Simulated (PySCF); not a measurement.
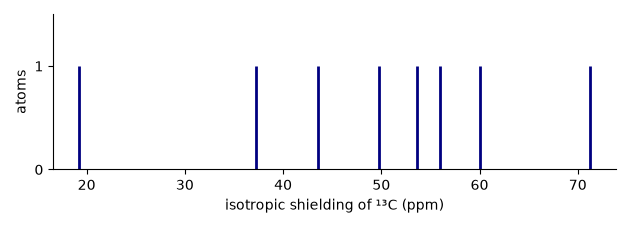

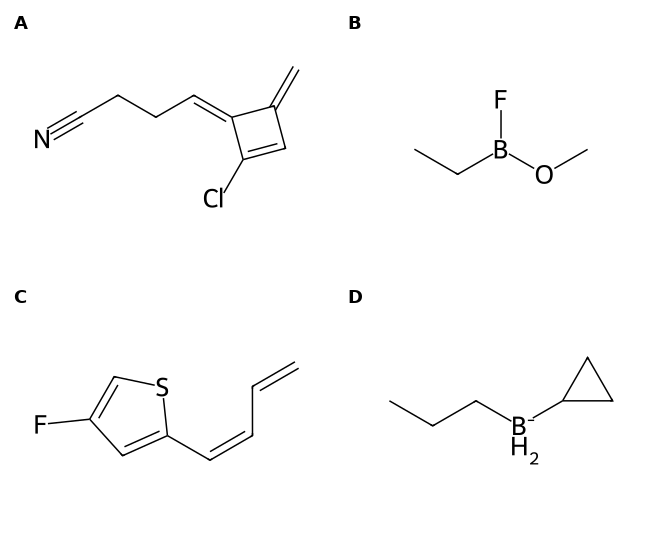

The sticks are computed shieldings of one of the molecules, for one fixed geometry (PBE0-D3(BJ)/def2-SVP) with near-equal lines merged to their mean. Low shielding means a high chemical shift. Method: GIAO PBE0/pcSseg-1 NMR shielding, non-relativistic, IEF-PCM chloroform (PySCF 2.14.0).

> Match the spectrum to a structure.

C, `C=C/C=C\c1cc(F)cs1`. Its 8 C atoms give lines at 19.2, 37.3, 43.6, 49.7, 53.6, 56.0, 60.1, 71.2 ppm.

Time and hardware: 4 timed runs behind this (PBE0/pcSseg-1 NMR shielding; inputs of 14 to 21 atoms) needed 37 s to 3.1 min of wall time each, on one thread (processor not recorded).
